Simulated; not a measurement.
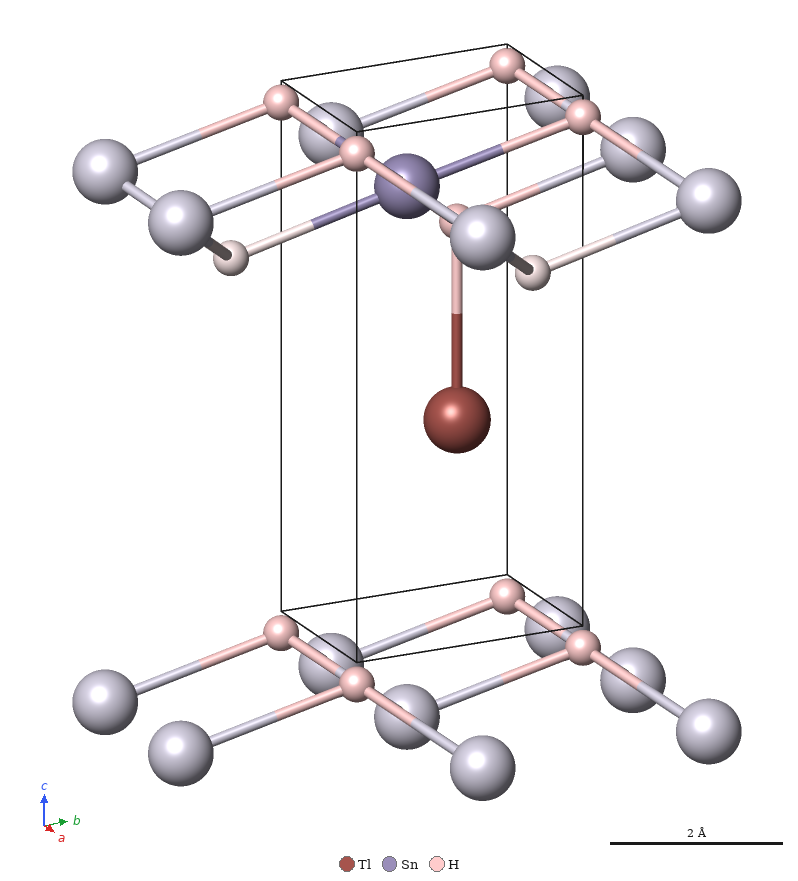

This ball-and-stick model is shown slightly off an axis. The conventional unit cell is drawn as a box. Periodic images bonded to atoms of the box are shown as well, in fainter colours. Cell: a = 3.66 Å, b = 3.66 Å, c = 6.27 Å, α = 90.00°, β = 90.00°, γ = 120.00°.

The structure comes from a structure type filled with these elements by a generator (whether the compound takes this form wasn't checked). Earlier steps of the study, as a rule a relaxation of our own, may have changed the cell and positions, so they can lie some per cent off the listed ones. The program was used for an electronic-structure calculation on it.

> Characterise what is shown.

It has the composition TlSnH₂. The structure has P3m1 (No. 156) symmetry and a primitive hexagonal lattice. In the cell are 1 Tl, 1 Sn, 2 H, which makes 1 formula unit. From the bonds in the picture, the coordination numbers come out as Tl 1, Sn 6 and H 3 to 4 (mean 3.5).

Level of theory and settings: DFT PBE, scalar-relativistic, plane waves, PAW, an energy cutoff of 420 eV, the zone sampled with 12×12×8 points, Gaussian smearing of 0.1 eV, no spin polarisation.

> Is the electronic structure metallic or gapped?

A metal: bands cross the Fermi level.

> List the Bader charges.

Tl +0.15 e; Sn +0.66 e; H -0.41 e.

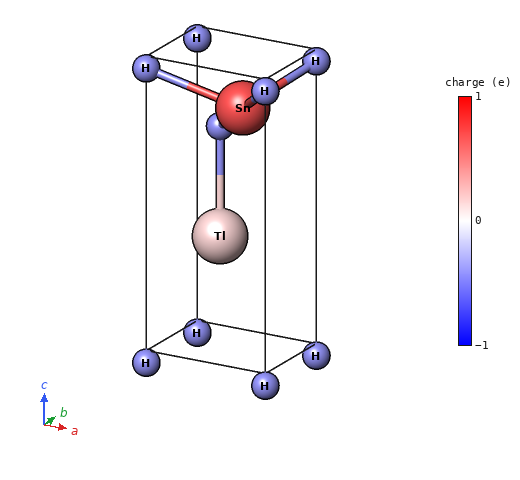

The atoms coloured by those charges. The run's cell of 4 atoms is drawn.

> Is the structure relaxed at this level of theory?

Yes. The largest force is 0.01 eV/Å. The pressure is 0.0 GPa, close to zero.

The PBE single point behind this (4 atoms in its input) took 82 s of wall time on one thread of Intel Xeon at 2.7 GHz, with a peak memory of 0.57 GiB. Launch command: `dft run input.yaml --threads 1 --pin off --max-ram 2560MiB --backend cpu --events-out ev --progress --plain --runs-dir out`. The host was shared, and the program was a development build.
